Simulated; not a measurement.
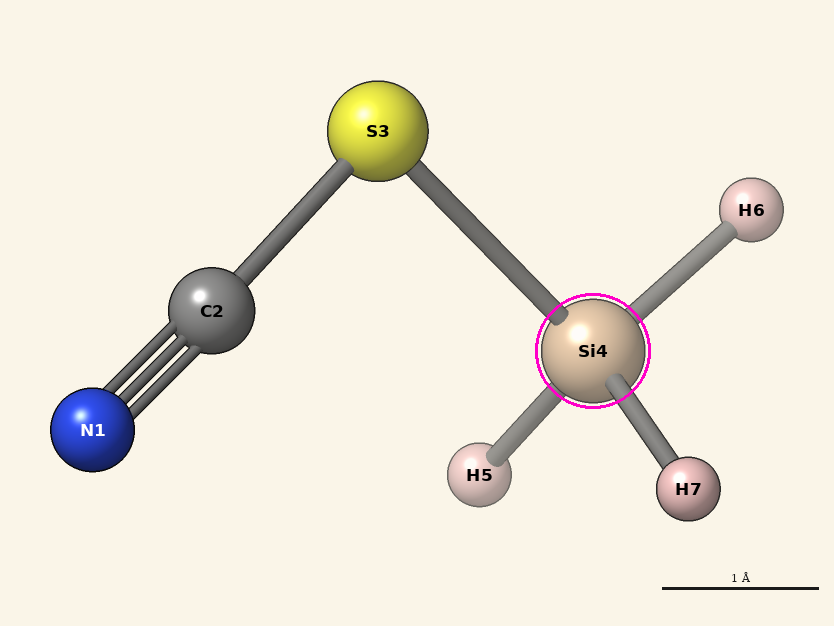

Orthographic view. Depth is shown by fading: the farther an atom, the more it takes the colour of the background. The geometry was computed by an optimisation with PBE-D4/def2-SVP. No frequency run is at hand to confirm it as a minimum.

### Which atoms are bonded to the circled atom?

The circled atom is Si4; it is bonded to S3, H5, H6, H7.

### Which atom is nearest the viewer?

N1, 1.5 Å in front of the mean position.

### Of Si4 and H7, which is nearer the viewer?

H7; the bond to Si4 points away from the viewer, so it looks shorter than its 1.50 Å.

### Which two atoms are farthest apart in space?

N1 and H6, 5.21 Å.

The calculation behind this (7 atoms in its input) took 4.7 s on 2 threads of Intel Xeon Platinum 8488C. The host was shared, so the time is rough. The program was a development build.
